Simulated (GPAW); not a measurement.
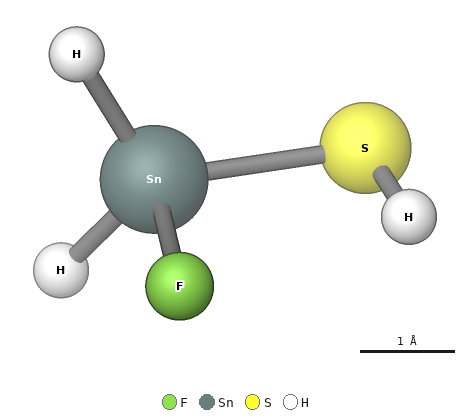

The input geometry (ball-and-stick view, seen at a tilt). Sticks mark near contacts. Bond lengths as drawn: F–Sn 1.96 Å, H–S 1.33 Å, H–Sn 1.70 Å and S–Sn 2.38 Å.

# SnH$_{3}$SF: property calculation

System: SnH$_{3}$SF, SMILES [F][SnH2][SH].
Method: RPBE/real-space grid, RKS, scalar-relativistic datasets (GPAW 26.7.0).

The geometry comes from this level: GFN2-xTB.

### Input (sp.py)
```python
import numpy as np
from ase.io import read
from ase.units import Debye
from gpaw import GPAW

atoms = read("mol.xyz")
atoms.center(vacuum=4.5)

calc = GPAW(mode="fd", xc="RPBE", h=0.18, maxiter=100, symmetry="off", txt="mol.txt")
atoms.calc = calc

energy = atoms.get_potential_energy()
print(f"Energy: {energy:.5f} eV")
forces = atoms.get_forces()
print("Forces (eV/Ang)")
for symbol, f in zip(atoms.symbols, forces):
    print(f'{symbol:2} {f[0]:9.4f} {f[1]:9.4f} {f[2]:9.4f}')
dipole = atoms.get_dipole_moment() / Debye
print(f"Dipole = {np.linalg.norm(dipole):.3f} D")
homo, lumo = calc.get_homo_lumo()
print(f"HOMO = {homo:.3f} eV")
print(f"LUMO = {lumo:.3f} eV")
print(f"Gap = {lumo - homo:.3f} eV")
```

### File mol.xyz
```
6

F     -1.702790     0.319340     0.355520
Sn     0.019350     0.195440    -0.572980
S      1.371550    -0.765990     1.139240
H     -0.361800    -0.778510    -1.918360
H      0.317990     1.820240    -0.993660
H      0.355700    -0.790510     1.990240
```

Machine: 1 thread of Arm Neoverse V1, 24 GiB of memory available, shared host.

Command:
```bash
OMP_NUM_THREADS=1 python sp.py
```

### What the program printed
```
Energy: -22.06498 eV
Forces (eV/Ang)
F    -0.0881   -0.0277   -0.0267
Sn   -0.6836    0.2371   -0.0710
S     1.1172   -0.1797   -0.2021
H     0.1045   -0.2708   -0.2028
H     0.2448    0.2510   -0.0197
H    -0.6836    0.0322    0.4317
Dipole = 2.192 D
HOMO = -6.537 eV
LUMO = -2.189 eV
Gap = 4.348 eV
```

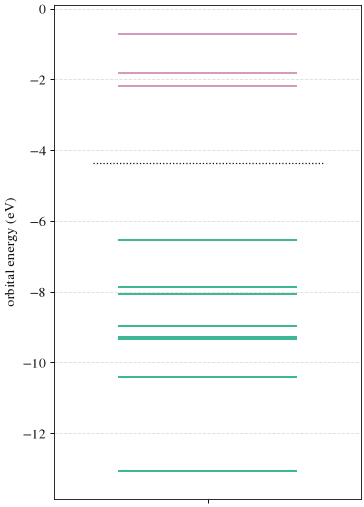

Orbital energies near the frontier; the dotted line parts filled from empty levels, and levels within 0.02 eV of each other stand side by side. Highest filled −6.54 eV, lowest empty −2.19 eV, 4.35 eV apart.

### Results in brief

| quantity | value |
| --- | --- |
| outcome | converged |
| energy relative to the program's reference atoms | −22.0650 eV |
| largest force | 1.149 eV/Å |
| HOMO | −6.54 eV |
| LUMO | −2.19 eV |
| dipole moment | 2.19 D |
| wall time | 33 s |
| peak memory | 0.91 GiB |
